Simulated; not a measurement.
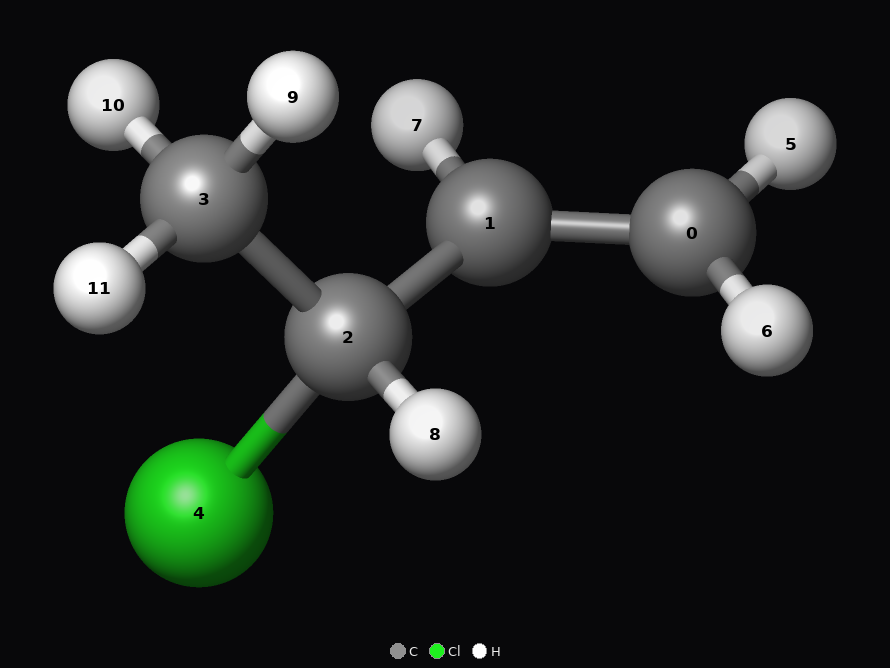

The picture shows the input geometry. Atoms are numbered from 0, in the order of the input.

Input:

```yaml
crystal:
  periodic: [false, false, false]
  atoms:
    - {symbol: C, position_ang: [0.485737, -0.643637, 1.838888]}
    - {symbol: C, position_ang: [0.121586, -0.778067, 0.572750]}
    - {symbol: C, position_ang: [-0.564765, 0.286679, -0.206224]}
    - {symbol: C, position_ang: [0.198873, 0.702182, -1.444182]}
    - {symbol: Cl, position_ang: [-2.197105, -0.319430, -0.698151]}
    - {symbol: H, position_ang: [1.007101, -1.434047, 2.365371]}
    - {symbol: H, position_ang: [0.272694, 0.263539, 2.395643]}
    - {symbol: H, position_ang: [0.332828, -1.696672, 0.030356]}
    - {symbol: H, position_ang: [-0.766168, 1.147306, 0.432736]}
    - {symbol: H, position_ang: [1.168240, 1.114143, -1.151693]}
    - {symbol: H, position_ang: [0.369833, -0.155757, -2.097223]}
    - {symbol: H, position_ang: [-0.351854, 1.458761, -2.004171]}
basis:
  gaussian: {orbitals: "6-31G*"}
hamiltonian: {xc: {name: PBE}, dispersion: d4}
md: {timestep: 0.5 fs, n_steps: 20, ensemble: nvt_nose_hoover, temperature: 500, initial_velocities: maxwell_boltzmann, seed: 132}
```

It was started with:

```sh
dft run in.yaml --threads 4 --pin off --events-out ev --progress --plain --max-ram 10444MiB
```

What the program printed (its end):

```
mean field -16772.59070785 eV, -616.3813396434 hartree, gradient 1.6e-5 eV, S^2 0.000000; 1 other end points of the search recorded, 0 dependent functions left out
the calculation of the forces begins
reference -16772.59073233 eV, -616.3813405429 hartree; 24, 24 occupied and 69, 69 virtual orbitals, 1199 factors
md step    20: t =    10.00 fs  T =   355.5 K  F+E_penalty+E_count = -16772.84092355 eV  E_kin = 0.459458 eV  conserved = -16772.38260750 eV  (51 SCF iters, 3 dispersion substeps)
Total energy: -16772.84094803 eV, -616.3905358001 hartree
Atom 0 at     0.506163    -0.618240     1.850936 Å, force    -0.214910    -0.120797    -0.190144 eV/Å
Atom 1 at     0.110928    -0.836782     0.586548 Å, force     1.079888    -0.237360     0.505089 eV/Å
Atom 2 at    -0.538421     0.223744    -0.193123 Å, force    -0.646762     0.447405    -0.610981 eV/Å
Atom 3 at     0.158117     0.714481    -1.454058 Å, force     0.230835     1.357588     1.128757 eV/Å
Atom 4 at    -2.195071    -0.295117    -0.711133 Å, force    -0.960772    -0.600250    -0.242891 eV/Å
Atom 5 at     1.107043    -1.336081     2.426571 Å, force    -0.216716     0.164467    -0.010885 eV/Å
Atom 6 at     0.173628     0.316069     2.296194 Å, force     0.229787     0.211935     0.556141 eV/Å
Atom 7 at     0.421972    -1.759388     0.108637 Å, force    -0.096084    -0.334683    -0.493785 eV/Å
Atom 8 at    -0.784081     1.052584     0.456084 Å, force     0.164634     0.639075     0.476517 eV/Å
Atom 9 at     1.081521     1.240326    -1.170905 Å, force     0.167235     0.192498     0.180577 eV/Å
Atom 10 at     0.486684    -0.110676    -2.023812 Å, force     0.146249    -1.254818    -1.317366 eV/Å
Atom 11 at    -0.470306     1.439763    -2.011590 Å, force     0.116616    -0.465060     0.018972 eV/Å
Dipole moment:     0.459482     0.127673     0.114583 e Å
```

Self-consistency was reached.

Run time: a run of the calculation behind this (12 atoms in its input) took 23 s of wall time on 4 threads of Arm Neoverse V1. The host was shared, and the program was a development build.
